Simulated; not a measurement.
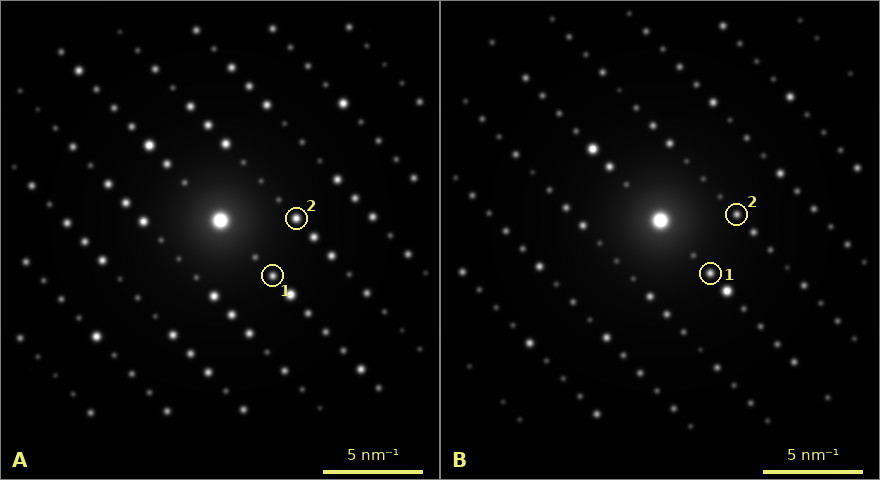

Kinematic electron diffraction patterns (200 kV, B = 0.5 Å², same scale) along [011] of the run's own cell, for the start and the end of one relaxation of Rh4Se3O4 with the program, DFT, PAW plane waves, pbe. k mesh 3×5×5. The start is a generated model structure, and the relaxation ends in the nearest stationary point of its symmetry, not necessarily the ground state. Spot 1 is -3 0 0 and spot 2 is -2 -1 1 in both.

Start structure:

```yaml
crystal:
  lattice:
    - [-7.63458, 0.00000, 0.00000]
    - [0.00000, -3.63018, 0.00000]
    - [0.00000, 1.81509, 5.81460]
  atoms:
    - { symbol: Rh, position: [0.00000, 0.00000, 0.00000] }
    - { symbol: Rh, position: [0.50000, 0.01879, 0.03758] }
    - { symbol: Rh, position: [0.76387, 0.68561, 0.37122] }
    - { symbol: Rh, position: [0.23613, 0.68561, 0.37122] }
    - { symbol: Se, position: [0.64453, 0.35772, 0.71544] }
    - { symbol: Se, position: [0.35547, 0.35772, 0.71544] }
    - { symbol: Se, position: [0.00000, 0.31172, 0.62344] }
    - { symbol: O, position: [0.75540, 0.08770, 0.17540] }
    - { symbol: O, position: [0.24460, 0.08770, 0.17540] }
    - { symbol: O, position: [0.00000, 0.58610, 0.17220] }
    - { symbol: O, position: [0.50000, 0.61790, 0.23580] }
```

Which pattern belongs to the start structure, and which to the relaxed one?

Answer. A is the start: its cell gives d(1) = 2.545 Å, d(2) = 2.566 Å and an angle of 47.8°. B is the relaxed structure, with d(1) = 2.675 Å (+5.1 %), d(2) = 2.540 Å (-1.0 %) and 50.7°.

Name reflections whose intensity changes strongly on relaxation.

Answer. 4 1 -1 goes from 29 to 2.7 % of the strongest spot; 3 -2 2 goes from 18 to 3.7 % of the strongest spot; 5 0 0 goes from 12 to 2.6 % of the strongest spot.

Summarise the relaxation behind the change.

Answer. The volume changed by +3.4 % to 15.15 Å³ an atom; with the mean shift removed, the atoms moved by up to 1.03 Å relative to the cell; the space group stayed Amm2 (No. 38); the free energy fell by 380 meV an atom. Relaxed cell: a = 8.024 Å, b = 3.408 Å, c = 6.327 Å, α = 105.62°, β = 90.00°, γ = 90.00°.

The run behind this (11 atoms in its input) took 6.7 min of wall time on 2 threads (processor not recorded). The command was `dft run input.yaml --threads 2 --pin off --max-ram 3584MiB --backend cpu --events-out ev --progress --plain --runs-dir out`. The program was a development build.
